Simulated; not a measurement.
# Ti₂CO₂: zone-centre modes as displacements

A single layer of Ti₂CO₂ with a hexagonal cell, 4.4 Å from its lowest to its highest nuclei, with a = 3.029 Å in the plane. The arrows show how the atoms move in two of the vibrations at the zone centre; half a period later all arrows turn round. Modes computed with PBE by linear response (a plane-wave cutoff of 420 eV and 18 × 18 × 1 k-points).

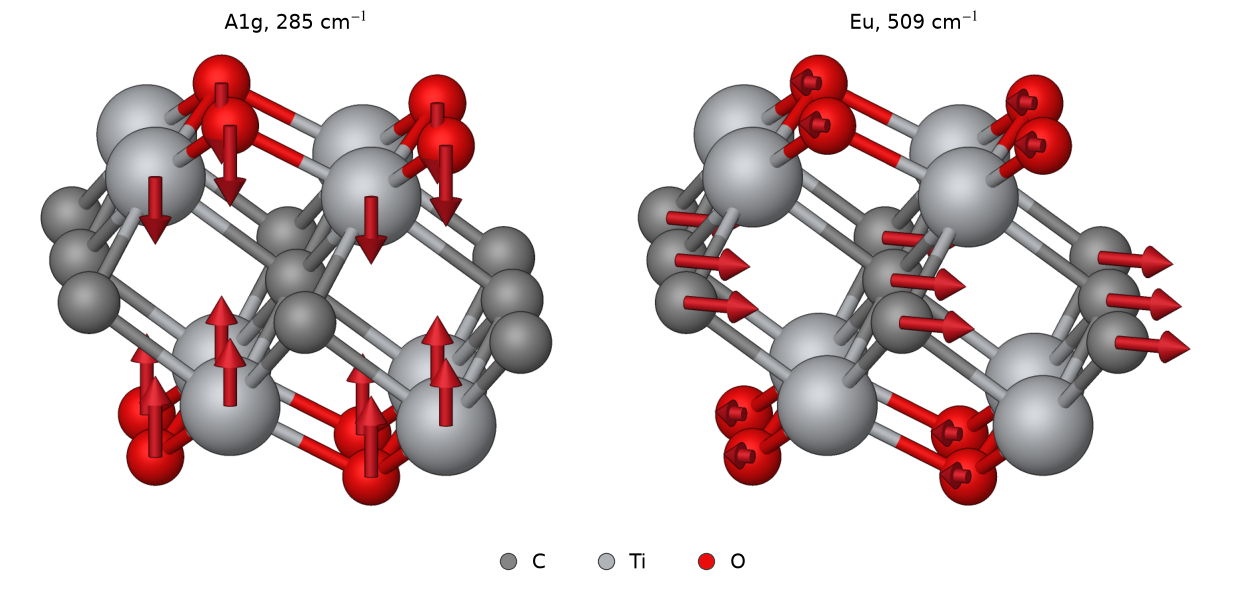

The A1g mode at 285 cm⁻¹: the C atom stays at rest and the Ti atoms and the O atoms move. It absorbs no infrared light. The Eu mode at 509 cm⁻¹ is twofold, so the motion can also point elsewhere; in it the Ti atoms stay at rest and the C atom and the O atoms move. It absorbs infrared light.

Away from the zone centre this structure has imaginary frequencies with PBE, so it isn't stable at this level.

Measured cost: 2.3 min on 8 threads of Arm Neoverse V2, shared host (DFPT phonons, PBE, Ti2CO2, 5 atoms, k-mesh 18×18×1, cutoff 420 eV).
